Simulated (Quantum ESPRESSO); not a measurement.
# WSe₂: electron bands

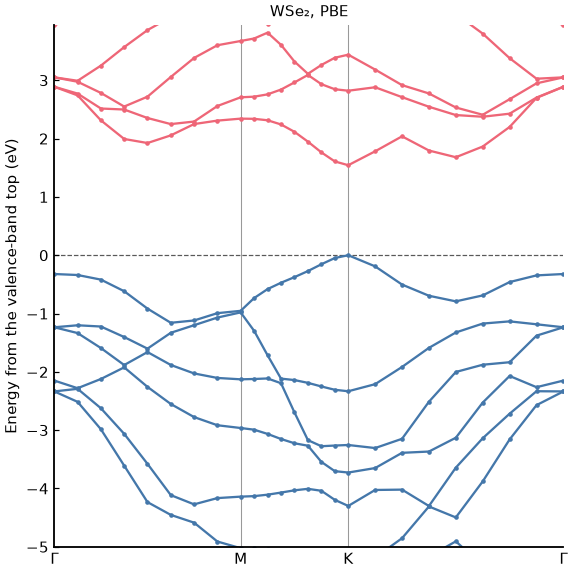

A single layer of WSe₂ with a hexagonal cell, 3.4 Å from its lowest to its highest nuclei; a = 3.322 Å in the plane. The bands below were computed with PBE in Quantum ESPRESSO (a plane-wave cutoff of 1415 eV). Dots are the computed points. Zero is the top of the valence band.

Both band edges lie at K on this path. The smallest gap on the path, 1.54 eV, is a vertical one to within 0.01 eV. Gaps from PBE tend to fall short of measured ones, often by a third or more. Spin–orbit coupling is left out.

```
point  highest filled (eV)  lowest empty (eV)  difference (eV)
    Γ                −0.32               2.89             3.21
    M                −0.95               2.34             3.30
    K                 0.00               1.54             1.54
```

Wall times in the study that this comes from, which may hold more runs than are used here (Quantum ESPRESSO's pw.x, PBE, WSe2, 3 atoms, cutoff 104 Ry), all on 8 MPI ranks of Arm Neoverse V2, shared host:

| run | k-mesh | wall time |
| --- | --- | --- |
| SCF | 12×12×1 | 44 s |
| bands at fixed density | – | 15 s |

Each time is that of one step. Some steps read the files of earlier runs, which need not all be listed here.

[This study's Quantum ESPRESSO runs used version 7.5.]
